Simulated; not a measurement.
**CH2BrF (SMILES FCBr): density, localisation and related maps**

The calculation's input:

```
crystal:
  periodic: [false, false, false]
  atoms:
    - {symbol: C, position_ang: [-0.519464, -0.451055, 0.758759]}
    - {symbol: Br, position_ang: [1.304012, 0.069683, 1.142756]}
    - {symbol: F, position_ang: [-0.551769, -1.645478, 0.127083]}
    - {symbol: H, position_ang: [-1.035003, -0.526189, 1.714116]}
    - {symbol: H, position_ang: [-0.938906, 0.317918, 0.113096]}
basis:
  gaussian:
    orbitals: def2-TZVPD
hamiltonian:
  xc: pbe0
output:
  forces: true
  orbitals: {seedname: orbitals}
```

Launched as:

```sh
dft run input.yaml --threads 2 --pin off --max-ram 4350MiB --events-out events.jsonl --progress --plain --runs-dir runs
```

Geometry: PBE0-D4/def2-TZVP.

The calculation used isolated molecule in a Gaussian basis; Kohn-Sham density functional theory, functional PBE0.

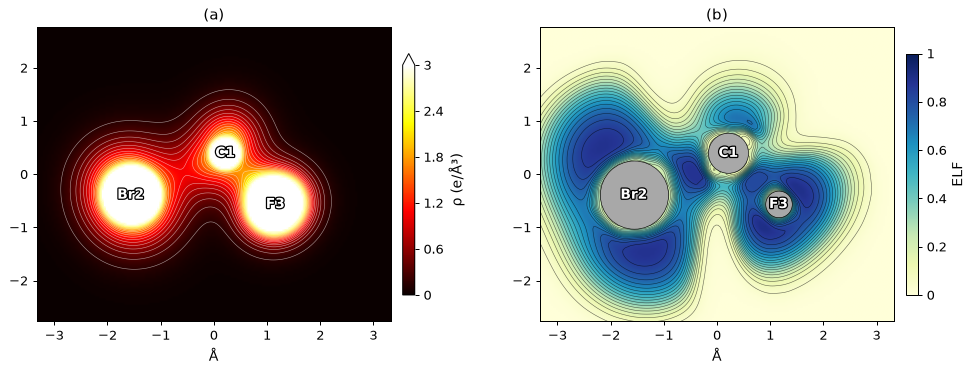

Figure 1. (a) total electron density; (b) ELF on the plane of atoms Br2, C1 and F3. Grey discs cover the atomic cores in the ELF map.

Q: What do the fields say about this system?

A: Atoms in the plane: C, Br and F. C–F (1.35 Å): ρ is about 2.3 e/Å³ halfway, with its minimum of 1.8 e/Å³ about 0.5 Å from C; the ELF peaks at about 0.80 between the atoms (a shared but strongly polarised pair). C–Br (1.93 Å): ρ is about 1.1 e/Å³ halfway; the ELF peaks at about 0.90 between the atoms, as expected for a shared electron pair. The ELF also peaks beside Br2 and F3, away from the bonds: lone-pair regions.

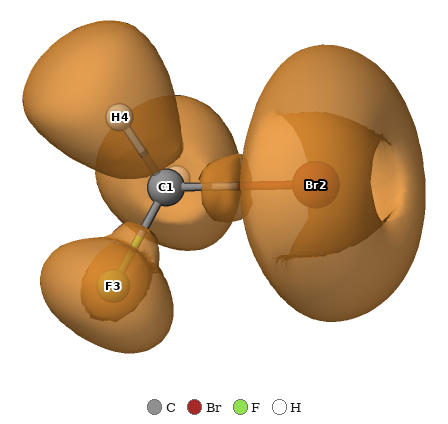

Figure 2. Isosurface of the ELF at 0.75 (orange), seen at a tilt. Core shells and regions of very low density are left out.

Q: What do the ELF domains correspond to?

A: At this value the surface marks out one region between bonded Br–C atoms (shared pairs), two regions around hydrogen nuclei, one region on F in which the atom's valence shell and bonds are merged and one ring or bowl of non-bonding electrons around Br.

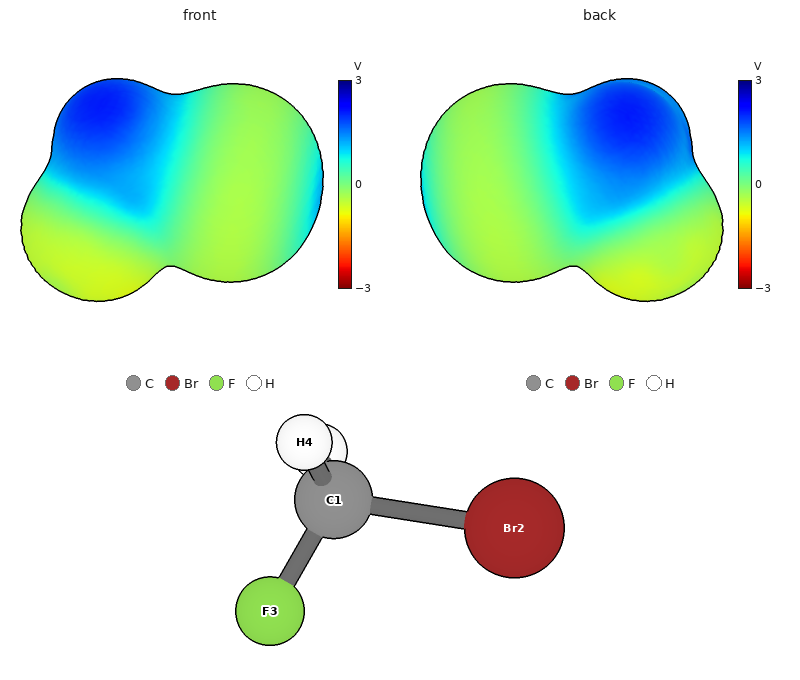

Figure 3. The molecular electrostatic potential painted on the density surface at 0.004 e/bohr³, seen from the front and from behind; red is negative and blue positive. The bare structure is drawn below in the same view.

Q: Where is the surface potential most negative and most positive?

A: The most negative region (about −0.7 V) lies over F3, the most positive (about +2.1 V) over H4 and H5. Br2 shows a σ-hole: about +1.2 V at the tip opposite its bond, against about −0.3 V on its flanks.

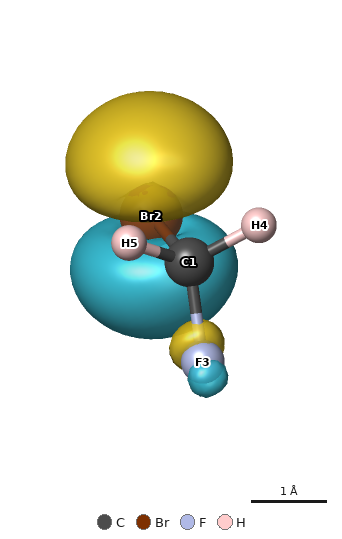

Figure 4. The HOMO−1 at ±0.15 Å⁻³ᐟ² (yellow and cyan are the two phases), seen at an oblique angle.

Q: What is the character of this orbital?

A: It lies mainly on Br2 (about 90 %); largely a lone pair of Br2. Its energy is −8.62 eV.

Time and hardware: the run behind this (5 atoms in its input) took 6.3 s on 2 threads of Intel Xeon at 2.5 GHz (Skylake/Cascade Lake). The host was shared with other jobs. The program was a development build.
